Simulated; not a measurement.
# Short-range order in amorphous 61TiO₂–39BaO (mol %)

Amorphous 61TiO₂–39BaO (mol %) at 4.45 g/cm³. The cell comes from a melt at 4000 K, run with the pair potential of Pedone and co-workers (2006) and cooled to 300 K at 50 K/ps. After that the atoms were relaxed with PBE in the fixed cell. g(r) compares the number of pairs at each distance with that of a uniform spread of atoms; distances are smeared by 0.09 Å.

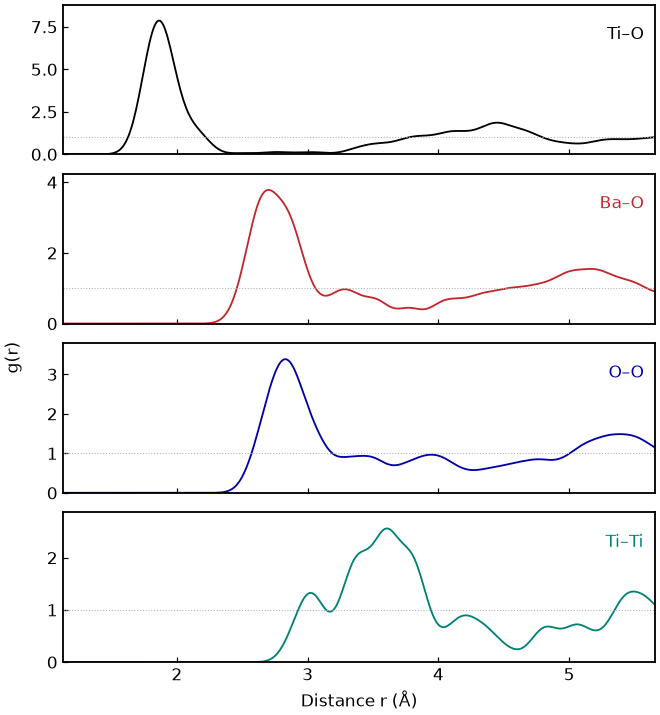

The Ti–O bonds average 1.92 Å, with a spread of 0.12 Å. Any cutoff between 2.24 and 2.51 Å counts the same neighbours: 4.82 for each Ti atom on average. g(r) of Ba–O peaks at 2.7 Å. Counted to 3.7 Å, a Ba atom has 9.0 O neighbours on average, and 0.1 Å less or more makes that 8.9 or 9.4. Beyond 5.7 Å, half the width of the box, the cell's own copies would show.

Values given without a source come from calculations.

Measured cost: 11 min on 4 threads of Arm Neoverse V1, shared host (relaxation of atoms, PBE, Ba7Ti11O29, 94 atoms, k-mesh 1×1×1, cutoff 420 eV).
